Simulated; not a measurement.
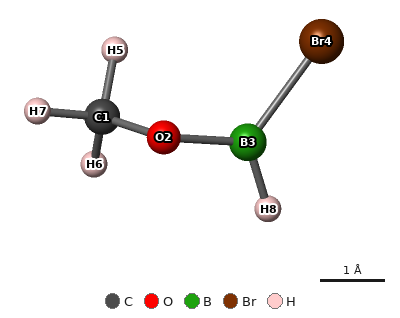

This is the input geometry for a relaxation of CH4BBrO (coarse preliminary run). A ball-and-stick model, seen at a tilt.

The start comes from a force field.

The calculation used RKS PBE-D4/def2-SVP.

Input
```yaml
crystal:
  periodic: [false, false, false]
  atoms:
    - {symbol: C, position_ang: [0.408700, 0.942900, 0.151900]}
    - {symbol: O, position_ang: [0.852800, -0.330600, 0.076700]}
    - {symbol: B, position_ang: [-0.318000, -1.253200, 0.003700]}
    - {symbol: Br, position_ang: [-0.924400, -1.845300, -1.756100]}
    - {symbol: H, position_ang: [-0.220900, 1.244400, -0.790500]}
    - {symbol: H, position_ang: [-0.248200, 1.170900, 1.058000]}
    - {symbol: H, position_ang: [1.249100, 1.686800, 0.192400]}
    - {symbol: H, position_ang: [-0.707100, -1.673000, 1.008100]}
basis:
  gaussian: {orbitals: def2-SVP}
hamiltonian: {xc: pbe, dispersion: d4}
relax: {f_tol: 0.03, max_steps: 200}
```

**What does the optimiser find from here?**

After 11 accepted moves (12 points after the start) the energy has fallen by 1.088 eV. Largest force component: 4 eV/Å at the start, 0.015 eV/Å at the end. The line search rejected the trial step at point 9 of the run, counted from 0. The largest move after the best rigid fit is that of Br4, 1.01 Å. Largest moves by element: Br 1.01 Å, O 0.98 Å, H 0.83 Å, B 0.23 Å, C 0.14 Å. Among the contacts that change: O2–B3 1.492 → 1.344 Å, C1–O2 1.351 → 1.424 Å, C1–H5 1.173 → 1.109 Å, B3–H8 1.156 → 1.216 Å. Among the angles between lasting bonds that change: C1–O2–B3 109.1° → 122.5°, O2–B3–H8 116.5° → 123.1°, Br4–B3–H8 124.6° → 119.0°. Among other motions, groups turn about O2–B3 by about 90°, C1–O2 by about 60°. The run took of the order of 16 core-seconds on a shared host.

History of the run:

```
step  E − E(0), eV  largest force component, eV/Å      note
   0        0.0000                         3.9840          
   1       -0.3445                         2.5490          
   2       -0.5286                         0.8615          
   3       -0.5872                         0.3043          
   4       -0.6489                         0.7424          
   5       -0.7411                         0.9560          
   6       -0.8597                         0.8591          
   7       -1.0138                         0.6217          
   8       -1.0610                         0.5061          
   9       -1.0553                         1.1860  rejected
  10       -1.0827                         0.1421          
  11       -1.0871                         0.0422          
  12       -1.0875                         0.0151
```

Final geometry:

```xyz
8

C     0.3609    1.0742    0.1797
O     0.2325   -0.0829   -0.6396
B    -0.3741   -1.2040   -0.2141
Br   -0.4785   -2.6929   -1.4324
H    -0.1662    1.9199   -0.3068
H    -0.0622    0.9120    1.1934
H     1.4352    1.3340    0.2669
H    -0.8556   -1.3173    0.8971
```

The end point in the same view:

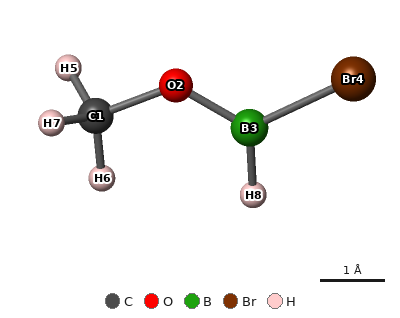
